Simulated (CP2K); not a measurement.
# CBrO+ (SMILES [O+]#CBr): HF-D4/ccGRB-T (core potential, admm exchange DEFAULT, admm type typed, ngrids 5)

What is the vertical ionisation energy of CBrO+ at HF-D4/ccGRB-T (core potential, admm exchange DEFAULT, admm type typed, ngrids 5)? 

The calculation is run with CP2K 2026.2.

6 further runs of the same task are left out: 2 that didn't finish, 4 set aside as unsound or not needed.

## Step 1: The structure to begin with

CBrO+ has 3 atoms, charge +1, and is taken as a singlet. SMILES: `[O+]#CBr`. The shape is that of a GFN2-xTB optimisation.

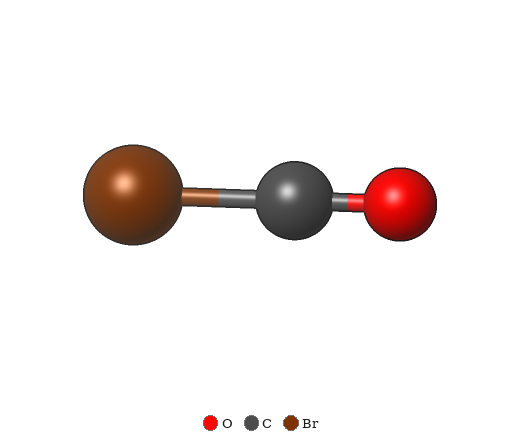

Viewed from a chosen angle; oxygen red, carbon dark grey, bromine brown.

## Step 2: A single-point energy at HF-D4/ccGRB-T (core potential, admm exchange DEFAULT, admm type typed, ngrids 5)

calc.inp

```
&GLOBAL
 PROJECT calc
 RUN_TYPE ENERGY
 PRINT_LEVEL MEDIUM
&END GLOBAL

&FORCE_EVAL
 METHOD QUICKSTEP
 &DFT
  BASIS_SET_FILE_NAME BASIS_ccGRB_UZH
  BASIS_SET_FILE_NAME BASIS_ADMM_UZH
  POTENTIAL_FILE_NAME POTENTIAL_UZH
  CHARGE 1
  &QS
   METHOD GAPW_XC
   EPS_DEFAULT 1.0E-10
  &END QS
  &MGRID
   CUTOFF 250
   REL_CUTOFF 50
   NGRIDS 5
  &END MGRID
  &POISSON
   PERIODIC NONE
   POISSON_SOLVER MULTIPOLE
  &END POISSON
  &SCF
   SCF_GUESS ATOMIC
   EPS_SCF 1.0E-06
   MAX_SCF 50
   &OT
    MINIMIZER DIIS
    PRECONDITIONER FULL_SINGLE_INVERSE
   &END OT
   &OUTER_SCF
    EPS_SCF 1.0E-06
    MAX_SCF 10
   &END OUTER_SCF
  &END SCF
  &XC
   &XC_FUNCTIONAL NONE
   &END XC_FUNCTIONAL
   &HF
    FRACTION 1
    &SCREENING
     EPS_SCHWARZ 1.0E-09
    &END SCREENING
    &MEMORY
     MAX_MEMORY 1050
    &END MEMORY
   &END HF
   &VDW_POTENTIAL
    POTENTIAL_TYPE PAIR_POTENTIAL
    &PAIR_POTENTIAL
     TYPE DFTD4
     REFERENCE_FUNCTIONAL HF
    &END PAIR_POTENTIAL
   &END VDW_POTENTIAL
  &END XC
  &AUXILIARY_DENSITY_MATRIX_METHOD
   METHOD BASIS_PROJECTION
   ADMM_PURIFICATION_METHOD NONE
   EXCH_CORRECTION_FUNC DEFAULT
  &END AUXILIARY_DENSITY_MATRIX_METHOD
  &PRINT
   &MOMENTS
    PERIODIC F
    REFERENCE COM
    MAX_MOMENT 1
   &END MOMENTS
   &MO_CUBES
    NLUMO 3
    NHOMO -1
    WRITE_CUBE F
   &END MO_CUBES
   &HIRSHFELD OFF
   &END HIRSHFELD
  &END PRINT
 &END DFT
 &SUBSYS
  &CELL
   ABC 9.4 7.4 8.4
   PERIODIC NONE
  &END CELL
  &COORD
   O      5.914225     3.906765     4.890280
   C      4.954915     3.742705     4.344840
   Br     3.485775     3.493235     3.509720
  &END COORD
  &KIND O
   BASIS_SET ORB ccGRB-T-q6
   BASIS_SET AUX_FIT admm-tzp-q6
   POTENTIAL GTH-PBE0-q6
  &END KIND
  &KIND C
   BASIS_SET ORB ccGRB-T-q4
   BASIS_SET AUX_FIT admm-tzp-q4
   POTENTIAL GTH-PBE0-q4
  &END KIND
  &KIND Br
   BASIS_SET ORB ccGRB-T-q7
   BASIS_SET AUX_FIT admm-tzp-q7
   POTENTIAL GTH-PBE0-q7
  &END KIND
 &END SUBSYS
&END FORCE_EVAL
```

Command:

```bash
$ OMP_NUM_THREADS=1 cp2k.psmp -i calc.inp > calc.out 2>&1
```

Log:

```text
CP2K| version string:                                       CP2K version 2026.2
[...]
 GLOBAL| Method name                                                        CP2K
[...]
 GLOBAL| Run type                                                         ENERGY
[...]
 DFT| Spin restricted Kohn-Sham (RKS) calculation                            RKS
 DFT| Multiplicity                                                             1
[...]
 DFT| Charge                                                                   1
[...]
 QS| Method:                                                             GAPW_XC
[...]
 QS| Density cutoff [a.u.]:                                                125.0
[...]
 QS| Relative density cutoff [a.u.]:                                        25.0
[...]
                             - Atoms:                                          3
[...]
                             - Spherical basis functions:                     87
[...]
 Number of electrons:                                                         16
[...]
     1 OT DIIS     0.80E-01    1.6     0.20012085       -32.6586665789 -3.27E+01
[...]
    23 OT DIIS     0.80E-01    0.8     0.00000094       -34.1127133518 -1.53E-10
  *** SCF run converged in    23 steps ***
[...]
  Overlap energy of the core charge distribution:               0.00000648498432
  Self energy of the core charge distribution:                -82.69587179915705
  Core Hamiltonian energy:                                     21.40376001211493
  Hartree energy:                                              33.92309379137159
  Exchange-correlation energy:                                  0.39550070545946
  Hartree-Fock Exchange energy:                                -6.65721506795387
  Dispersion energy:                                           -0.00607096148188
[...]
                     Mulliken Population Analysis
 #  Atom  Element  Kind  Atomic population                           Net charge
       1     O        1          5.814507                              0.185493
       2     C        2          3.645610                              0.354390
       3     Br       3          6.539884                              0.460116
 # Total charge                             16.000000                  1.000000
[...]
  Dipole moment [Debye]
    X=  0.5552791E+00 Y=  0.9699196E-01 Z=  0.3221702E+00  Total=      0.6492580
[...]
 HOMO - LUMO gap [eV] :   15.838735
 ENERGY| Total FORCE_EVAL ( QS ) energy [hartree]            -34.112713351847475
[...]
```

It took 20 s on 1 thread of Arm Neoverse V1, shared host; peak memory 0.39 GiB.

## Step 3: Doublet [CBrO]2+, same level

qs.inp

```
&GLOBAL
    PROJECT_NAME qs
    RUN_TYPE ENERGY
    PRINT_LEVEL MEDIUM
&END GLOBAL

&FORCE_EVAL
    METHOD QUICKSTEP
    &DFT
        BASIS_SET_FILE_NAME BASIS_ccGRB_UZH
        BASIS_SET_FILE_NAME BASIS_ADMM_UZH
        POTENTIAL_FILE_NAME POTENTIAL_UZH
        CHARGE 2
        MULTIPLICITY 2
        UNRESTRICTED_KOHN_SHAM T
        # Quickstep
        &QS
            METHOD GAPW_XC
            EPS_DEFAULT 1.0E-10
        &END QS
        # plane-wave cutoff in Ry
        &MGRID
            CUTOFF 250
            REL_CUTOFF 50
            NGRIDS 5
        &END MGRID
        &POISSON
            PERIODIC NONE
            POISSON_SOLVER MULTIPOLE
        &END POISSON
        # SCF settings
        &SCF
            SCF_GUESS ATOMIC
            EPS_SCF 1.0E-06
            MAX_SCF 50
            &OT
                MINIMIZER DIIS
                PRECONDITIONER FULL_ALL
            &END OT
            &OUTER_SCF
                EPS_SCF 1.0E-06
                MAX_SCF 5
            &END OUTER_SCF
        &END SCF
        &XC
            &XC_FUNCTIONAL NONE
            &END XC_FUNCTIONAL
            # exact exchange
            &HF
                FRACTION 1
                &SCREENING
                    EPS_SCHWARZ 1.0E-09
                &END SCREENING
                &MEMORY
                    MAX_MEMORY 1050
                &END MEMORY
            &END HF
            &VDW_POTENTIAL
                POTENTIAL_TYPE PAIR_POTENTIAL
                &PAIR_POTENTIAL
                    TYPE DFTD4
                    REFERENCE_FUNCTIONAL HF
                &END PAIR_POTENTIAL
            &END VDW_POTENTIAL
        &END XC
        &AUXILIARY_DENSITY_MATRIX_METHOD
            METHOD BASIS_PROJECTION
            ADMM_PURIFICATION_METHOD NONE
            EXCH_CORRECTION_FUNC DEFAULT
        &END AUXILIARY_DENSITY_MATRIX_METHOD
        &PRINT
            &MOMENTS
                PERIODIC F
                REFERENCE COM
                MAX_MOMENT 1
            &END MOMENTS
            &MO_CUBES
                NLUMO 3
                NHOMO -1
                WRITE_CUBE F
            &END MO_CUBES
            &HIRSHFELD OFF
            &END HIRSHFELD
        &END PRINT
    &END DFT
    # structure
    &SUBSYS
        &CELL
            ABC 9.4 7.4 8.4
            PERIODIC NONE
        &END CELL
        &COORD
            O      5.914225     3.906765     4.890280
            C      4.954915     3.742705     4.344840
            Br     3.485775     3.493235     3.509720
        &END COORD
        &KIND O
            BASIS_SET ORB ccGRB-T-q6
            BASIS_SET AUX_FIT admm-tzp-q6
            POTENTIAL GTH-PBE0-q6
        &END KIND
        &KIND C
            BASIS_SET ORB ccGRB-T-q4
            BASIS_SET AUX_FIT admm-tzp-q4
            POTENTIAL GTH-PBE0-q4
        &END KIND
        &KIND Br
            BASIS_SET ORB ccGRB-T-q7
            BASIS_SET AUX_FIT admm-tzp-q7
            POTENTIAL GTH-PBE0-q7
        &END KIND
    &END SUBSYS
&END FORCE_EVAL
```

Command:

```bash
$ OMP_NUM_THREADS=1 cp2k.psmp qs.inp > qs.out
```

Log:

```text
CP2K| version string:                                       CP2K version 2026.2
[...]
 GLOBAL| Method name                                                        CP2K
[...]
 GLOBAL| Run type                                                         ENERGY
[...]
 DFT| Spin unrestricted (spin-polarized) Kohn-Sham calculation               UKS
 DFT| Multiplicity                                                             2
[...]
 DFT| Charge                                                                   2
[...]
 QS| Method:                                                             GAPW_XC
[...]
 QS| Density cutoff [a.u.]:                                                125.0
[...]
 QS| Relative density cutoff [a.u.]:                                        25.0
[...]
                             - Atoms:                                          3
[...]
                             - Spherical basis functions:                     87
[...]
 Number of electrons:                                                          8
[...]
     1 OT DIIS     0.15E+00    2.1     0.08280761       -31.7902065703 -3.18E+01
[...]
     3 OT DIIS     0.15E+00    1.4     0.00000092       -33.4111273992 -2.50E-09
  *** SCF run converged in     3 steps ***
[...]
  Overlap energy of the core charge distribution:               0.00000648498432
  Self energy of the core charge distribution:                -82.69587179915705
  Core Hamiltonian energy:                                     20.99899940257898
  Hartree energy:                                              34.72760658232156
  Exchange-correlation energy:                                  0.39082213102301
  Hartree-Fock Exchange energy:                                -6.35268751563417
  Dispersion energy:                                           -0.00536152328776
[...]
                     Mulliken Population Analysis
 #  Atom  Element  Kind  Atomic population (alpha,beta) Net charge  Spin moment
       1     O        1         3.046117     2.522547     0.431336     0.523570
       2     C        2         1.561602     2.081897     0.356501    -0.520295
       3     Br       3         3.392281     2.395556     1.212163     0.996724
 # Total charge and spin        8.000000     7.000000     2.000000     1.000000
[...]
  Dipole moment [Debye]
    X=  0.1003028E+01 Y=  0.1702354E+00 Z=  0.5703878E+00  Total=      1.1663566
[...]
 HOMO - LUMO gap [eV] :   10.531920
 ENERGY| Total FORCE_EVAL ( QS ) energy [hartree]            -33.411127399179222
[...]
```

It took 2.5 min on 1 thread of Arm Neoverse V1, shared host; peak memory 0.48 GiB.

## Step 4: Summary of results

At HF-D4/ccGRB-T (core potential, admm exchange DEFAULT, admm type typed, ngrids 5):

| quantity | value |
| --- | --- |
| singlet CBrO+: total energy | -34.11271 Eh |
| singlet CBrO+: HOMO energy | -20.23 eV |
| singlet CBrO+: LUMO energy | -4.39 eV |
| singlet CBrO+: HOMO–LUMO gap | 15.84 eV |
| singlet CBrO+: dispersion energy | -15.94 kJ/mol |
| doublet [CBrO]2+: total energy | -33.41113 Eh |
| doublet [CBrO]2+: HOMO energy (highest over α and β) | -28.49 eV |
| doublet [CBrO]2+: LUMO energy (lowest over α and β) | -17.95 eV |
| doublet [CBrO]2+: dispersion energy | -14.08 kJ/mol |
| doublet [CBrO]2+: ⟨S²⟩ | 0.887 |
| vertical ionisation energy (to the doublet dication) | 19.091 eV |

What this shows: The vertical ionisation energy comes to 19.09 eV (440 kcal/mol). The negative HOMO energy of the first species, 20.23 eV, lies 1.14 eV above that difference. ⟨S²⟩ (doublet [CBrO]2+) is 0.89 where a pure doublet has 0.75: the reference is spin-contaminated.
